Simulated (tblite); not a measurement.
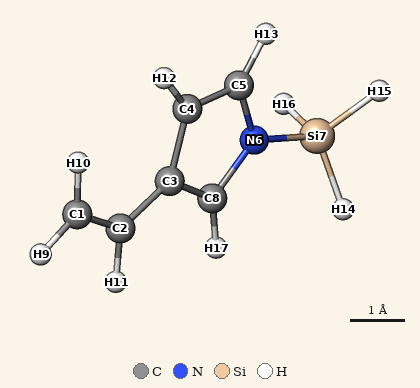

*The starting structure (ball-and-stick view, seen at a tilt; atoms are numbered from 1 in the order of the input).*

Bond lengths as drawn: C–C 1.35 to 1.44 Å, C–H 1.07 to 1.10 Å, C–N 1.37 to 1.38 Å, H–Si 1.49 to 1.50 Å and N–Si 1.76 Å.

**C₆H₉NSi: geometry relaxation**

- system: C₆H₉NSi, SMILES C=Cc1ccn([SiH3])c1
- method: GFN2-xTB geometry optimisation, gas phase (tblite 0.8.0)

It belongs to a series of runs on one base structure; here: constitutional isomer.

Input
```
{"job": {"kind": "relax", "xc": "GFN2-xTB", "basis": "xTB"}, "charge": 0, "multiplicity": 1}
C      3.350600    -0.134400     0.336000
C      2.150100    -0.738800     0.433600
C      0.890200    -0.138200     0.252600
C      0.569700     1.216200    -0.098600
C     -0.805900     1.311700    -0.157700
N     -1.328600     0.079300     0.115000
Si    -3.042200    -0.301900     0.150000
C     -0.310600    -0.807700     0.376100
H      4.266100    -0.686800     0.505600
H      3.429600     0.917800     0.088700
H      2.158000    -1.803100     0.699600
H      1.261900     2.016500    -0.261800
H     -1.434900     2.168900    -0.387200
H     -3.252100    -1.756500    -0.107200
H     -3.774600     0.486100    -0.880200
H     -3.617500     0.028500     1.498700
H     -0.516700    -1.845600     0.620100
```

The first line tells a small driver script what to run in tblite; the rest is the geometry in Å.

Hardware: 1 CPU thread, shared host.

Command:
```bash
OMP_NUM_THREADS=1 python <driver script> task.json out
```

Log
```
step      E/eV     max force
  0    -600.77996    2.295
  1    -600.85569    1.150
  2    -600.89205    0.430
  3    -600.90863    0.351
  4    -600.91296    0.234
  5    -600.91514    0.123
  6    -600.91720    0.112
  7    -600.91928    0.141
  8    -600.92155    0.146
  9    -600.92319    0.089
 10    -600.92412    0.082
 11    -600.92466    0.072
 12    -600.92509    0.064
 13    -600.92550    0.055
 14    -600.92583    0.051
 15    -600.92603    0.045
 16    -600.92613    0.026
 17    -600.92619    0.017
 18    -600.92625    0.022
 19    -600.92631    0.028
 20    -600.92639    0.027
 21    -600.92646    0.023
 22    -600.92652    0.019
 23    -600.92658    0.021
 24    -600.92665    0.019
 25    -600.92671    0.018
 26    -600.92675    0.017
 27    -600.92679    0.021
 28    -600.92682    0.020
 29    -600.92687    0.018
 30    -600.92691    0.018
 31    -600.92695    0.019
 32    -600.92698    0.019
 33    -600.92701    0.016
 34    -600.92704    0.015
 35    -600.92706    0.007
```

Trajectory as extended XYZ (Å, eV, eV/Å), 6 of the 36 frames kept, from step=0 to step=35
```
17
Properties=species:S:1:pos:R:3:forces:R:3 step=0 energy=-600.77996
C     3.3506   -0.1344    0.3360   -0.7290  -0.2260   0.0290
C     2.1501   -0.7388    0.4336    2.2340  -0.4470   0.2750
C     0.8902   -0.1382    0.2526   -1.2330   0.4680  -0.2180
C     0.5697    1.2162   -0.0986   -0.8960  -0.1400   0.1320
C    -0.8059    1.3117   -0.1577    1.2250   0.0120  -0.0500
N    -1.3286    0.0793    0.1150   -0.8590  -0.5710   0.0890
Si   -3.0422   -0.3019    0.1500   -0.7250  -0.1490   0.2180
C    -0.3106   -0.8077    0.3761   -0.1290   0.5280  -0.1890
H     4.2661   -0.6868    0.5056   -0.1760   0.2120  -0.0690
H     3.4296    0.9178    0.0887    0.0750  -0.2680   0.0560
H     2.1580   -1.8031    0.6996   -0.1950   0.3580  -0.1240
H     1.2619    2.0165   -0.2618    0.0480  -0.0190  -0.0120
H    -1.4349    2.1689   -0.3872    0.2680  -0.5020   0.1200
H    -3.2521   -1.7565   -0.1072    0.2720   0.5090   0.0680
H    -3.7746    0.4861   -0.8802    0.4110  -0.1810   0.2850
H    -3.6175    0.0285    1.4987    0.3310  -0.0880  -0.4920
H    -0.5167   -1.8456    0.6201    0.0780   0.5040  -0.1170
17
Properties=species:S:1:pos:R:3:forces:R:3 step=7 energy=-600.91928
C     3.3452   -0.1361    0.3381    0.1200   0.0700  -0.0100
C     2.1706   -0.7454    0.4434   -0.0270  -0.0350   0.0050
C     0.8719   -0.1389    0.2503    0.0980  -0.0330   0.0230
C     0.5542    1.2082   -0.0876   -0.0260   0.0270  -0.0160
C    -0.7984    1.2924   -0.1603   -0.0330   0.0300  -0.0100
N    -1.3628    0.0693    0.1099    0.0010   0.0270  -0.0310
Si   -3.0727   -0.3047    0.1615   -0.0540  -0.0030   0.0480
C    -0.3301   -0.7881    0.3626   -0.0050  -0.0710   0.0130
H     4.2721   -0.6664    0.4995   -0.0970   0.0540  -0.0180
H     3.4358    0.9096    0.0892   -0.0390  -0.0660   0.0150
H     2.1432   -1.7992    0.6954   -0.0310  -0.0040   0.0030
H     1.2513    2.0029   -0.2598    0.0140   0.0250   0.0050
H    -1.4188    2.1364   -0.3821   -0.0590   0.0410  -0.0300
H    -3.2176   -1.7339   -0.1050    0.0880   0.0070   0.0040
H    -3.7369    0.4869   -0.8710    0.0720   0.0450  -0.0130
H    -3.5972    0.0304    1.4889    0.0400   0.0120  -0.0010
H    -0.5169   -1.8115    0.6103   -0.0600  -0.1270   0.0120
17
Properties=species:S:1:pos:R:3:forces:R:3 step=14 energy=-600.92583
C     3.3398   -0.1328    0.3378    0.0040   0.0110  -0.0020
C     2.1672   -0.7476    0.4451   -0.0120  -0.0110   0.0030
C     0.8674   -0.1439    0.2528    0.0220  -0.0090   0.0020
C     0.5490    1.2054   -0.0869    0.0040  -0.0060   0.0050
C    -0.8038    1.2893   -0.1638    0.0070   0.0060  -0.0040
N    -1.3638    0.0643    0.1039    0.0170   0.0210   0.0000
Si   -3.0721   -0.3011    0.1681    0.0210   0.0030   0.0050
C    -0.3349   -0.7975    0.3616    0.0100   0.0120  -0.0090
H     4.2678   -0.6581    0.4964   -0.0410   0.0290  -0.0080
H     3.4204    0.9122    0.0886   -0.0190  -0.0270   0.0070
H     2.1362   -1.8014    0.6970    0.0100   0.0030   0.0020
H     1.2471    2.0024   -0.2547   -0.0200  -0.0280   0.0100
H    -1.4299    2.1310   -0.3906    0.0080  -0.0220  -0.0050
H    -3.1780   -1.7308   -0.1015   -0.0060  -0.0270   0.0030
H    -3.7021    0.5059   -0.8719   -0.0110   0.0250  -0.0110
H    -3.5828    0.0385    1.4975   -0.0060   0.0050   0.0120
H    -0.5344   -1.8238    0.6039    0.0130   0.0150  -0.0110
17
Properties=species:S:1:pos:R:3:forces:R:3 step=21 energy=-600.92646
C     3.3341   -0.1306    0.3377    0.0120  -0.0010   0.0010
C     2.1658   -0.7520    0.4469   -0.0040   0.0090  -0.0010
C     0.8683   -0.1463    0.2536   -0.0090  -0.0010   0.0000
C     0.5514    1.2033   -0.0853   -0.0070   0.0030  -0.0020
C    -0.8012    1.2889   -0.1646   -0.0030  -0.0050  -0.0030
N    -1.3626    0.0646    0.1024    0.0030   0.0000  -0.0090
Si   -3.0713   -0.3008    0.1680    0.0210   0.0090   0.0020
C    -0.3343   -0.7979    0.3592   -0.0100  -0.0070   0.0040
H     4.2633   -0.6505    0.4949    0.0180   0.0060   0.0010
H     3.4078    0.9139    0.0881   -0.0140  -0.0010   0.0000
H     2.1389   -1.8057    0.6996   -0.0010   0.0100  -0.0010
H     1.2494    1.9999   -0.2513   -0.0020  -0.0100   0.0050
H    -1.4285    2.1282   -0.3959    0.0190  -0.0070   0.0030
H    -3.1764   -1.7328   -0.0977   -0.0090   0.0070   0.0000
H    -3.6991    0.5138   -0.8694   -0.0050  -0.0030   0.0020
H    -3.5814    0.0404    1.4982   -0.0010   0.0000   0.0010
H    -0.5315   -1.8245    0.5989   -0.0080  -0.0100  -0.0020
17
Properties=species:S:1:pos:R:3:forces:R:3 step=28 energy=-600.92682
C     3.3323   -0.1277    0.3380    0.0000   0.0070   0.0000
C     2.1667   -0.7537    0.4490   -0.0010  -0.0040   0.0010
C     0.8685   -0.1506    0.2552   -0.0080  -0.0020  -0.0030
C     0.5536    1.1991   -0.0835   -0.0030   0.0070  -0.0040
C    -0.7983    1.2861   -0.1674   -0.0030  -0.0030   0.0010
N    -1.3613    0.0620    0.0970   -0.0040   0.0010   0.0000
Si   -3.0705   -0.2979    0.1690    0.0060   0.0030  -0.0010
C    -0.3347   -0.8018    0.3572   -0.0110  -0.0030  -0.0040
H     4.2670   -0.6383    0.4937    0.0030  -0.0020   0.0020
H     3.3938    0.9168    0.0871    0.0110   0.0160  -0.0030
H     2.1406   -1.8066    0.7018    0.0120  -0.0140   0.0060
H     1.2526    1.9949   -0.2462    0.0050   0.0020   0.0010
H    -1.4214    2.1280   -0.4000    0.0020  -0.0120   0.0030
H    -3.1820   -1.7293   -0.0950   -0.0050  -0.0020  -0.0050
H    -3.7004    0.5180   -0.8656   -0.0030   0.0020  -0.0030
H    -3.5802    0.0421    1.4994    0.0050   0.0050   0.0080
H    -0.5334   -1.8290    0.5937   -0.0070  -0.0010   0.0000
17
Properties=species:S:1:pos:R:3:forces:R:3 step=35 energy=-600.92706
C     3.3307   -0.1228    0.3384    0.0010   0.0010   0.0000
C     2.1681   -0.7549    0.4504    0.0050   0.0010  -0.0010
C     0.8675   -0.1563    0.2547    0.0040   0.0010   0.0020
C     0.5551    1.1947   -0.0831   -0.0040  -0.0040   0.0020
C    -0.7963    1.2831   -0.1689   -0.0050  -0.0020  -0.0010
N    -1.3615    0.0598    0.0931    0.0000  -0.0060   0.0030
Si   -3.0713   -0.2949    0.1700   -0.0050  -0.0020  -0.0030
C    -0.3369   -0.8062    0.3541    0.0060   0.0000  -0.0020
H     4.2679   -0.6289    0.4943    0.0000  -0.0050   0.0050
H     3.3900    0.9219    0.0862   -0.0020   0.0040  -0.0020
H     2.1497   -1.8078    0.7055   -0.0030   0.0010   0.0000
H     1.2554    1.9904   -0.2419   -0.0010  -0.0060  -0.0020
H    -1.4186    2.1248   -0.4019   -0.0040   0.0060  -0.0010
H    -3.1896   -1.7256   -0.0963   -0.0020   0.0010   0.0000
H    -3.7030    0.5212   -0.8637    0.0000   0.0040   0.0020
H    -3.5745    0.0465    1.5029    0.0050   0.0030  -0.0010
H    -0.5398   -1.8330    0.5897    0.0050   0.0030  -0.0020
```

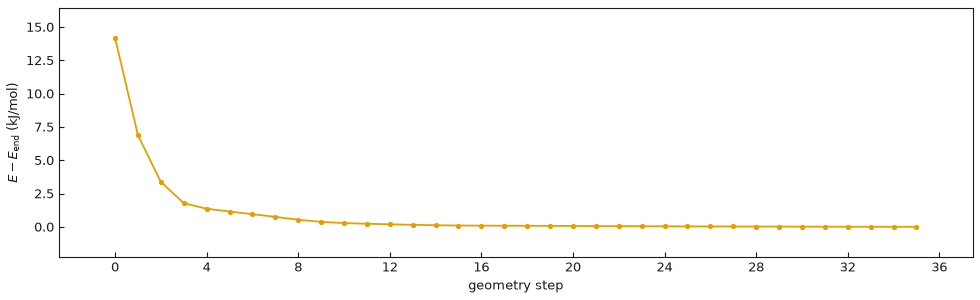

*Progress of the relaxation, step by step (steps are counted from 0).*

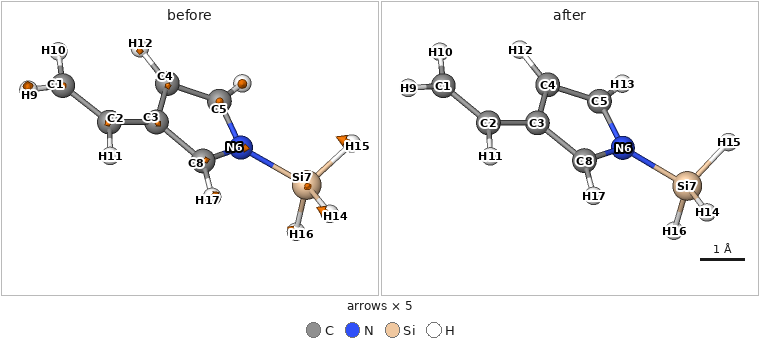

*Before (left) and after (right) the relaxation, at one scale (ball-and-stick view, seen at a tilt). The orange arrows give the displacements, magnified 5 times.*

The largest move after the best rigid fit is that of H15, 0.081 Å. Largest moves by element: H 0.081 Å, N 0.044 Å, Si 0.036 Å, C 0.034 Å. Among the contacts that change: Si7–H16 1.503 → 1.465 Å, C2–C3 1.407 → 1.445 Å, Si7–H14 1.492 → 1.460 Å, C4–C5 1.380 → 1.357 Å. Among the angles that change: N6–Si7–H14 110.2° → 105.7°, N6–Si7–H15 110.6° → 106.2°, H14–Si7–H15 109.1° → 112.5°. Over 35 geometry steps the energy falls by 14.2 kJ/mol. The largest force component goes from 2.2 to 0.006 eV/Å. (Atoms are counted from 1 in the order of the input.)

Results in brief

```json
{"quantity": "outcome", "value": "converged"}
{"quantity": "total energy", "value": "−600.9271 eV"}
{"quantity": "peak memory", "value": "0.18 GiB"}
```

The GFN2-xTB geometry optimisation behind this (17 atoms in its input) took 0.25 s (wall time) on one thread of Arm Neoverse V1. The machine was shared with other jobs.
